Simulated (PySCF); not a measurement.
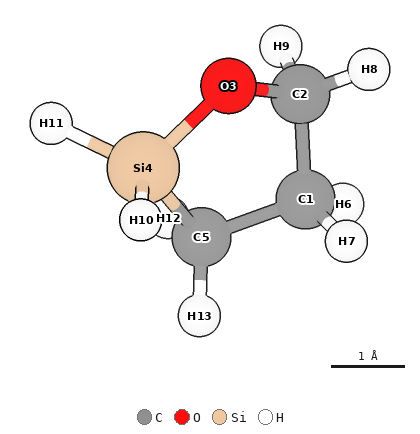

Fig. 1: The input geometry (ball-and-stick view, seen at a tilt; atoms are numbered from 1 in the order of the input). Bond lengths as drawn: C–C 1.53 Å, C–H 1.09 to 1.10 Å, C–O 1.41 Å, C–Si 1.91 Å, H–Si 1.46 Å and O–Si 1.64 Å.

**Excited-state calculation of C3H8OSi**

- system: C3H8OSi
- method: TDA OPBE/6-311G**, vertical, gas phase, core orbitals frozen in the response (PySCF 2.14.0)

The run did not end well. The geometry comes from this level: GFN2-xTB.

**The program's output**
```
final grid: 99736 points
cycle   1  E = -483.6633270829  dE =  4.681e-01  |g| = 7.958e-01  |ddm| = 2.769e+00
cycle   2  E = -483.2157905240  dE =  4.475e-01  |g| = 1.652e+00  |ddm| = 3.059e+00
cycle   3  E = -483.7856084813  dE = -5.698e-01  |g| = 1.855e-01  |ddm| = 2.579e+00
cycle   4  E = -483.7911537237  dE = -5.545e-03  |g| = 1.065e-01  |ddm| = 2.566e-01
cycle   5  E = -483.7938684115  dE = -2.715e-03  |g| = 1.689e-02  |ddm| = 9.998e-02
cycle   6  E = -483.7939393767  dE = -7.097e-05  |g| = 3.376e-03  |ddm| = 1.877e-02
cycle   7  E = -483.7939413362  dE = -1.960e-06  |g| = 1.485e-03  |ddm| = 3.608e-03
cycle   8  E = -483.7939418868  dE = -5.506e-07  |g| = 2.036e-04  |ddm| = 1.383e-03
SCF not converged, last energy = -483.7939418868
```

The run was set up as follows.

**The input**
```
{"job": {"kind": "uv", "xc": "OPBE", "basis": "6-311G**", "nstates": 12, "ntriplets": 5, "tda": true, "scf": {"max_cycle": 8}}, "charge": 0, "multiplicity": 1}
C      0.286390    -0.973629     0.508960
C      1.367471     0.044054     0.140773
O      0.783354     1.321044     0.031896
Si    -0.809547     1.310455    -0.336889
C     -0.969057    -0.589902    -0.274871
H      0.627051    -1.988034     0.298099
H      0.081906    -0.892495     1.578087
H      2.156176     0.097585     0.896577
H      1.823181    -0.213319    -0.822621
H     -1.530646     2.022822     0.712006
H     -1.024738     1.852535    -1.675347
H     -0.930323    -1.015643    -1.277871
H     -1.865605    -0.974987     0.203474
```

The first line tells a small driver script what to run in PySCF; the rest is the geometry in Å.

Run as:
```bash
OMP_NUM_THREADS=1 python <driver script> task.json out
```

**What the run reported**

- outcome: not converged
- total energy: −483.793942 hartree
- HOMO: −6.16 eV
- LUMO: −0.07 eV
- dipole moment: 1.64 D
- hardware: 1 CPU thread, shared host
- wall time: 9.4 s
- peak memory: 0.49 GiB

**Diagnosis**

Some settings of this run were drawn to be unusual or wrong. The run did not converge. At least one of its steps failed, so the values that rest on that step are not results.

Hardware: one thread of Arm Neoverse V1. The machine was shared with other jobs.
